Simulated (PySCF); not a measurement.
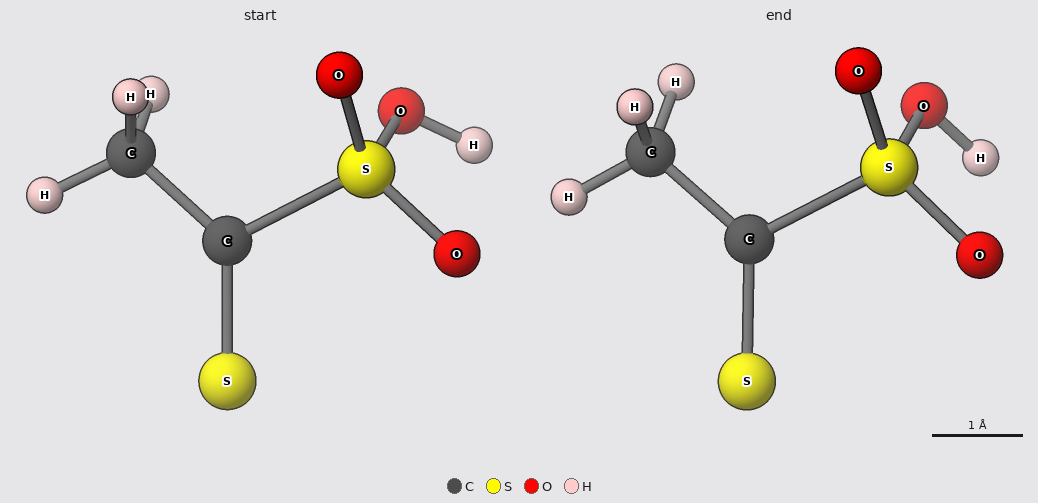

The structure of C₂H₄O₃S₂ before (left) and after (right) a relaxation, at one scale.

The picture is a ball-and-stick view, seen face on.

The start comes from GFN2-xTB.

Computed with PBE0-D3(BJ)/def2-SVP geometry optimisation, gas phase in PySCF. 

Describe what moved and what it gained.

Answer. After 10 geometry steps the energy has fallen by 8.83 kJ/mol. The atom that moves furthest after the best rigid fit is an H atom (0.23 Å). Largest moves by element: H 0.23 Å, S 0.09 Å, O 0.08 Å, C 0.04 Å. Among the contacts that change: C–C 1.466 → 1.485 Å, O–S 1.427 → 1.446 Å, H–O 0.959 → 0.970 Å, C–H 1.091 → 1.102 Å. Among the angles between lasting bonds that change: O–S–O 119.8° → 123.0°, O–S–O 108.5° → 106.1°, S–O–H 109.7° → 107.5°.

The PBE0-D3(BJ)/def2-SVP geometry optimisation behind this (11 atoms in its input) took 74 s (wall time) on one thread of Arm Neoverse V1, with a peak memory of 0.54 GiB. The host was shared with other jobs, which can slow a run.
